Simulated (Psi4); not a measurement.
**SiHF₃: molecular dynamics (part 1 of 2)**

System: SiHF₃, SMILES F[SiH](F)F.
Method: B3LYP/cc-pVDZ, RKS (Psi4 1.11).

The geometry comes from this level: PBE0-D4/def2-TZVP (4 decimals).

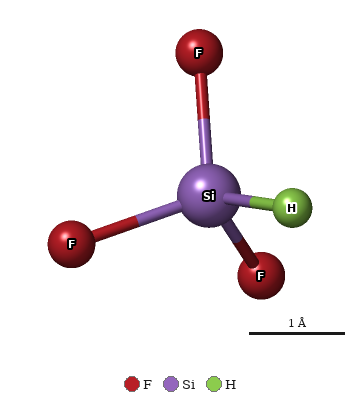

**Figure 1.** The starting structure (ball-and-stick view, seen at a tilt). Bond lengths as drawn: F–Si 1.57 Å and H–Si 1.46 Å.

**The input (run.py)**
```python
import numpy as np
from ase.calculators.psi4 import Psi4
from ase.io import read
from ase import units
from ase.md.velocitydistribution import MaxwellBoltzmannDistribution, Stationary
from ase.md.verlet import VelocityVerlet

atoms = read('f3hsi.sdf')
calc = Psi4(atoms=atoms, method='b3lyp', basis='cc-pVDZ', memory='1600MB', num_threads=1, charge=0, multiplicity=1, label='f3hsi', reference='rks')
atoms.calc = calc

MaxwellBoltzmannDistribution(atoms, temperature_K=100.0, rng=np.random.default_rng(748))
Stationary(atoms)
dyn = VelocityVerlet(atoms, 1.0 * units.fs)
def show():
    ep, ek = atoms.get_potential_energy(), atoms.get_kinetic_energy()
    print(f'step {dyn.nsteps:3d}  Epot {ep:14.6f}  Ekin {ek:9.6f}  Etot {ep + ek:14.6f} eV  T {atoms.get_temperature():7.1f} K')
dyn.attach(show)
dyn.run(25)
```

**File f3hsi.sdf**
```

     RDKit          3D

  5  4  0  0  0  0  0  0  0  0999 V2000
   -0.4471   -0.0822    1.4913 F   0  0  0  0  0  0  0  0  0  0  0  0
    0.0407    0.0017   -0.0018 Si  0  0  0  0  0  4  0  0  0  0  0  0
   -0.5971    1.2814   -0.6572 F   0  0  0  0  0  0  0  0  0  0  0  0
   -0.4959   -1.2633   -0.7672 F   0  0  0  0  0  0  0  0  0  0  0  0
    1.4994    0.0624   -0.0651 H   0  0  0  0  0  0  0  0  0  0  0  0
  2  1  1  0
  3  2  1  0
  4  2  1  0
  5  2  1  0
M  END
$$$$
```

Launch command:
```bash
python run.py
```

**Log**
```
gradient() will perform analytic gradient computation.

   => Loading Basis Set <=

    Name: CC-PVDZ
    Role: ORBITAL
    Keyword: BASIS

         ---------------------------------------------------------
                                   SCF
                              RKS Reference
                        1 Threads,   1525 MiB Core
         ---------------------------------------------------------

  ==> Geometry <==

    Molecular point group: c1
    Full point group: C1

    Geometry (in Angstrom), charge = 0, multiplicity = 1:

       Center              X                  Y                   Z               Mass
    ------------   -----------------  -----------------  -----------------  -----------------
         F           -0.119136704611    -0.165952078760     1.576870214140    18.998403162730
         SI           0.378011042595     0.044601129265    -0.006445083279    27.976926534650
         F           -0.354907652169     1.370412247908    -0.716363720701    18.998403162730
         F           -0.179682644122    -1.278226815535    -0.847538648193    18.998403162730
         H            1.829863214894     0.152453021400    -0.065541863536     1.007825032230

  Running in c1 symmetry.

  Rotational constants: A =      0.22271  B =      0.20289  C =      0.12176 [cm^-1]
  Rotational constants: A =   6676.61566  B =   6082.56022  C =   3650.38523 [MHz]
  Nuclear repulsion =  178.074054426241105

  Charge       = 0
  Multiplicity = 1
  Electrons    = 42
  Nalpha       = 21
  Nbeta        = 21

  ==> Algorithm <==

  SCF Algorithm Type is DF.
  DIIS enabled.
  MOM disabled.
  Fractional occupation disabled.
  Guess Type is SAD.
  Energy threshold   = 1.00e-08
  Density threshold  = 1.00e-08
  Integral threshold = 1.00e-12

  ==> Primary Basis <==

  Basis Set: CC-PVDZ
    Blend: CC-PVDZ
    Number of shells: 29
    Number of basis functions: 65
    Number of Cartesian functions: 69
    Spherical Harmonics?: true
    Max angular momentum: 2

  ==> DFT Potential <==

   => LibXC <=

    Version 7.1.2

   => Composite Functional: B3LYP <=

    B3LYP Hyb-GGA Exchange-Correlation Functional

    Deriv               =              1
    GGA                 =           TRUE
    Meta                =          FALSE

    Exchange Hybrid     =           TRUE
    MP2 Hybrid          =          FALSE

   => Exchange Functionals <=

    0.0800   Slater exchange
    0.7200         Becke 88

   => Exact (HF) Exchange <=

    0.2000               HF

   => Correlation Functionals <=

    0.1900   Vosko, Wilk & Nusair (VWN5_RPA)
    0.8100   Lee, Yang & Parr

   => LibXC Density Thresholds  <==

    XC_HYB_GGA_XC_B3LYP:  1.00E-15

   => Molecular Quadrature <=

    Radial Scheme          =       TREUTLER
    Pruning Scheme         =           NONE
    Nuclear Scheme         =       TREUTLER

    Blocking Scheme        =         OCTREE
    BS radius alpha        =              1
    Pruning alpha          =              1
    Radial Points          =             75
    Spherical Points       =            302
    Total Points           =         109036
    Total Blocks           =            883
    Max Points             =            256
    Max Functions          =             65
    Weights Tolerance      =       1.00E-15

   => Loading Basis Set <=

    Name: (CC-PVDZ AUX)
    Role: JKFIT
    Keyword: DF_BASIS_SCF

  ==> Integral Setup <==

  DFHelper Memory: AOs need 0.012 GiB; user supplied 0.962 GiB.
  SCF_SUBTYPE=INCORE selected. In-core MEM_DF algorithm will be used.
  Using in-core AOs.

  ==> MemDFJK: Density-Fitted J/K Matrices <==

    J tasked:                   Yes
    K tasked:                   Yes
    wK tasked:                   No
    Memory [MiB]:               985
    Algorithm:                 Core
    Schwarz Cutoff:           1E-12
    Mask sparsity (%):       0.0000
    Fitting Condition:        1E-10

   => Auxiliary Basis Set <=

  Basis Set: (CC-PVDZ AUX)
    Blend: CC-PVDZ-JKFIT
    Number of shells: 117
    Number of basis functions: 345
    Number of Cartesian functions: 398
    Spherical Harmonics?: true
    Max angular momentum: 3

  Cached 100.0% of DFT collocation blocks in 0.155 [GiB].

  Minimum eigenvalue in the overlap matrix is 2.9280691958E-02.
  Reciprocal condition number of the overlap matrix is 9.0264315523E-03.
    Using symmetric orthogonalization.

  ==> Pre-Iterations <==

  SCF Guess: Superposition of Atomic Densities via on-the-fly atomic UHF (no occupation information).

   -------------------------
    Irrep   Nso     Nmo
   -------------------------
     A         65      65
   -------------------------
    Total      65      65
   -------------------------

  ==> Iterations <==

                           Total Energy        Delta E     RMS |[F,P]|

   @DF-RKS iter SAD:  -589.11393956975837   -5.89114e+02   0.00000e+00
   @DF-RKS iter   1:  -589.69886788430040   -5.84928e-01   9.03960e-03 ADIIS/DIIS
   @DF-RKS iter   2:  -589.51567577795856    1.83192e-01   1.47448e-02 ADIIS/DIIS
   @DF-RKS iter   3:  -589.80885176210370   -2.93176e-01   3.74175e-04 ADIIS/DIIS
   @DF-RKS iter   4:  -589.80910747858093   -2.55716e-04   1.02529e-04 ADIIS/DIIS
   @DF-RKS iter   5:  -589.80911918956542   -1.17110e-05   5.81649e-05 DIIS
   @DF-RKS iter   6:  -589.80912377174502   -4.58218e-06   8.71412e-06 DIIS
   @DF-RKS iter   7:  -589.80912388273885   -1.10994e-07   4.67057e-07 DIIS
   @DF-RKS iter   8:  -589.80912388340607   -6.67228e-10   9.54384e-08 DIIS
   @DF-RKS iter   9:  -589.80912388342631   -2.02363e-11   3.25285e-08 DIIS
   @DF-RKS iter  10:  -589.80912388342711   -7.95808e-13   1.76529e-08 DIIS
   @DF-RKS iter  11:  -589.80912388342722   -1.13687e-13   4.21612e-10 DIIS
  Energy and wave function converged.

  ==> Post-Iterations <==

   Electrons on quadrature grid:
      Ntotal   =   41.9999880102 ; deviation = -1.199e-05

    Orbital Energies [Eh]
    ---------------------

    Doubly Occupied:

       1A    -66.297768     2A    -24.715800     3A    -24.715590
       4A    -24.711987     5A     -5.426916     6A     -3.787561
       7A     -3.787237     8A     -3.784157     9A     -1.212088
      10A     -1.192343    11A     -1.189515    12A     -0.597159
      13A     -0.504861    14A     -0.501467    15A     -0.493440
      16A     -0.449942    17A     -0.447889    18A     -0.431971
      19A     -0.428396    20A     -0.416698    21A     -0.405117

    Virtual:

      22A      0.004933    23A      0.023463    24A      0.032466
      25A      0.106699    26A      0.221004    27A      0.291285
      28A      0.306577    29A      0.310248    30A      0.393724
      31A      0.405163    32A      0.418163    33A      0.619411
      34A      0.628803    35A      0.801362    36A      1.153537
      37A      1.159806    38A      1.186447    39A      1.200735
      40A      1.209289    41A      1.227708    42A      1.293322
      43A      1.306873    44A      1.360925    45A      1.453123
      46A      1.457708    47A      1.889713    48A      2.116167
      49A      2.139925    50A      2.253072    51A      3.505981
      52A      3.528275    53A      3.530699    54A      3.539388
      55A      3.540515    56A      3.541255    57A      3.545848
      58A      3.560696    59A      3.567952    60A      3.632590
      61A      3.686348    62A      3.706327    63A      3.740351
      64A      3.809270    65A      3.821375

    Final Occupation by Irrep:
              A
    DOCC [    21 ]
    NA   [    21 ]
    NB   [    21 ]

  @DF-RKS Final Energy:  -589.80912388342722

   => Energetics <=

    Nuclear Repulsion Energy =            178.0740544262411049
    One-Electron Energy =               -1174.3049490333601170
    Two-Electron Energy =                 449.0200241431403470
    DFT Exchange-Correlation Energy =     -42.5982534194485396
    Empirical Dispersion Energy =           0.0000000000000000
    VV10 Nonlocal Energy =                  0.0000000000000000
    Total Energy =                       -589.8091238834271053

Computation Completed

Properties will be evaluated at   0.000000,   0.000000,   0.000000 [a0]

Properties computed using the SCF density matrix

 Multipole Moments:

 ------------------------------------------------------------------------------------
     Multipole            Electronic (a.u.)      Nuclear  (a.u.)        Total (a.u.)
 ------------------------------------------------------------------------------------

 L = 1.  Multiply by 2.5417464519 to convert [e a0] to [Debye]
 Dipole X            :         -1.6159148            2.3403782            0.7244634
 Dipole Y            :         -0.0997022            0.2134805            0.1137783
 Dipole Z            :          0.0787510           -0.0738173            0.0049337
 Magnitude           :                                                    0.7333601

 ------------------------------------------------------------------------------------

	total time  =          2 seconds =       0.03 minutes

         ------------------------------------------------------------
                                   SCF GRAD
         ------------------------------------------------------------

  ==> Geometry <==

    Molecular point group: c1
    Full point group: C1

    Geometry (in Angstrom), charge = 0, multiplicity = 1:

       Center              X                  Y                   Z               Mass
    ------------   -----------------  -----------------  -----------------  -----------------
         F           -0.119136704611    -0.165952078760     1.576870214140    18.998403162730
         SI           0.378011042595     0.044601129265    -0.006445083279    27.976926534650
         F           -0.354907652169     1.370412247908    -0.716363720701    18.998403162730
         F           -0.179682644122    -1.278226815535    -0.847538648193    18.998403162730
         H            1.829863214894     0.152453021400    -0.065541863536     1.007825032230

  Nuclear repulsion =  178.074054426241105

  ==> Basis Set <==

  Basis Set: CC-PVDZ
    Blend: CC-PVDZ
    Number of shells: 29
    Number of basis functions: 65
    Number of Cartesian functions: 69
    Spherical Harmonics?: true
    Max angular momentum: 2

  ==> DFJKGrad: Density-Fitted SCF Gradients <==

    Gradient:                    1
    J tasked:                  Yes
    K tasked:                  Yes
    wK tasked:                  No
    Integrals threads:           1
    Memory [MiB]:             1144
    Schwarz Cutoff:          1E-12
    Fitting Condition:       1E-10

   => Auxiliary Basis Set <=

  Basis Set: (CC-PVDZ AUX)
    Blend: CC-PVDZ-JKFIT
    Number of shells: 117
    Number of basis functions: 345
    Number of Cartesian functions: 398
    Spherical Harmonics?: true
    Max angular momentum: 3

  ==> DFT Potential <==

   => LibXC <=

    Version 7.1.2

   => Composite Functional: B3LYP <=

    B3LYP Hyb-GGA Exchange-Correlation Functional

    Deriv               =              1
    GGA                 =           TRUE
    Meta                =          FALSE

    Exchange Hybrid     =           TRUE
    MP2 Hybrid          =          FALSE

   => Exchange Functionals <=

    0.0800   Slater exchange
    0.7200         Becke 88

   => Exact (HF) Exchange <=

    0.2000               HF

   => Correlation Functionals <=

    0.1900   Vosko, Wilk & Nusair (VWN5_RPA)
    0.8100   Lee, Yang & Parr

   => LibXC Density Thresholds  <==

    XC_HYB_GGA_XC_B3LYP:  1.00E-15

   => Molecular Quadrature <=

    Radial Scheme          =       TREUTLER
    Pruning Scheme         =           NONE
    Nuclear Scheme         =       TREUTLER

    Blocking Scheme        =         OCTREE
    BS radius alpha        =              1
    Pruning alpha          =              1
    Radial Points          =             75
    Spherical Points       =            302
    Total Points           =         109036
    Total Blocks           =            883
    Max Points             =            256
    Max Functions          =             65
    Weights Tolerance      =       1.00E-15

  -Total Gradient:
     Atom            X                  Y                   Z
    ------   -----------------  -----------------  -----------------
       1       -0.007648531308    -0.007443489794     0.028942374177
       2        0.034010646075     0.005173099116    -0.000015312399
       3       -0.012817700282     0.022207654823    -0.016775580443
       4       -0.009278171969    -0.018792860653    -0.012193164265
       5       -0.004489471931    -0.001084490096     0.000357538527

	total time  =          1 seconds =       0.02 minutes
```

**Standard output**
```
step   0  Epot  -16049.483233  Ekin  0.039873  Etot  -16049.443360 eV  T    61.7 K
step   1  Epot  -16049.488743  Ekin  0.046433  Etot  -16049.442310 eV  T    71.8 K
step   2  Epot  -16049.502293  Ekin  0.060073  Etot  -16049.442220 eV  T    92.9 K
step   3  Epot  -16049.521659  Ekin  0.079454  Etot  -16049.442205 eV  T   122.9 K
step   4  Epot  -16049.545166  Ekin  0.102935  Etot  -16049.442231 eV  T   159.3 K
step   5  Epot  -16049.570635  Ekin  0.128341  Etot  -16049.442294 eV  T   198.6 K
step   6  Epot  -16049.595310  Ekin  0.152939  Etot  -16049.442371 eV  T   236.6 K
step   7  Epot  -16049.616162  Ekin  0.173740  Etot  -16049.442421 eV  T   268.8 K
step   8  Epot  -16049.630518  Ekin  0.188117  Etot  -16049.442401 eV  T   291.1 K
step   9  Epot  -16049.636754  Ekin  0.194471  Etot  -16049.442284 eV  T   300.9 K
step  10  Epot  -16049.634695  Ekin  0.192614  Etot  -16049.442081 eV  T   298.0 K
step  11  Epot  -16049.625437  Ekin  0.183601  Etot  -16049.441836 eV  T   284.1 K
step  12  Epot  -16049.610674  Ekin  0.169075  Etot  -16049.441599 eV  T   261.6 K
step  13  Epot  -16049.591969  Ekin  0.150584  Etot  -16049.441385 eV  T   233.0 K
step  14  Epot  -16049.570504  Ekin  0.129328  Etot  -16049.441177 eV  T   200.1 K
step  15  Epot  -16049.547383  Ekin  0.106439  Etot  -16049.440944 eV  T   164.7 K
step  16  Epot  -16049.524094  Ekin  0.083410  Etot  -16049.440683 eV  T   129.1 K
step  17  Epot  -16049.502639  Ekin  0.062220  Etot  -16049.440419 eV  T    96.3 K
step  18  Epot  -16049.485203  Ekin  0.045012  Etot  -16049.440191 eV  T    69.6 K
step  19  Epot  -16049.473568  Ekin  0.033534  Etot  -16049.440034 eV  T    51.9 K
step  20  Epot  -16049.468628  Ekin  0.028671  Etot  -16049.439958 eV  T    44.4 K
step  21  Epot  -16049.470260  Ekin  0.030314  Etot  -16049.439946 eV  T    46.9 K
step  22  Epot  -16049.477590  Ekin  0.037623  Etot  -16049.439967 eV  T    58.2 K
step  23  Epot  -16049.489509  Ekin  0.049518  Etot  -16049.439991 eV  T    76.6 K
```

The Psi4 run behind this (5 atoms in its input) needed 70 s of wall time on one thread of Intel Xeon 6975P-C (Granite Rapids). The host was shared with other jobs.
